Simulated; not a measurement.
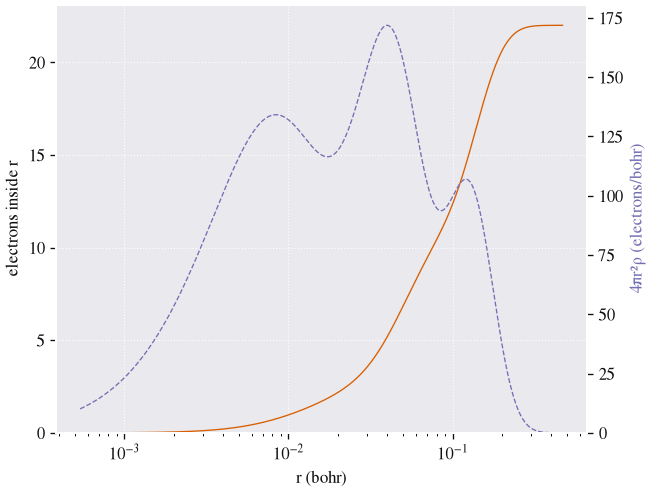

The neptunium ion Np⁷¹⁺; electrons: [Ar] 3d4 (high spin). All numbers are computed, not measured: scalar-relativistic Kohn-Sham, BLYP, spin-polarised, spherical densities, finite nucleus (the in-house radial solver).

The plot shows the number of electrons inside radius r (solid) and the radial density 4πr²ρ (dashed).

What does the plot show?

The count levels off at 22 electrons. Half of them lie within 0.0861 bohr, 90 % within 0.182 bohr and 99 % within 0.261 bohr. The radial density has minima at 0.0173 and 0.0852 bohr, where the count stands at 1.9 and 10.9; these part the shells that the density resolves.

Run time: the run behind this took 0.13 s of wall time on one thread (processor not recorded).
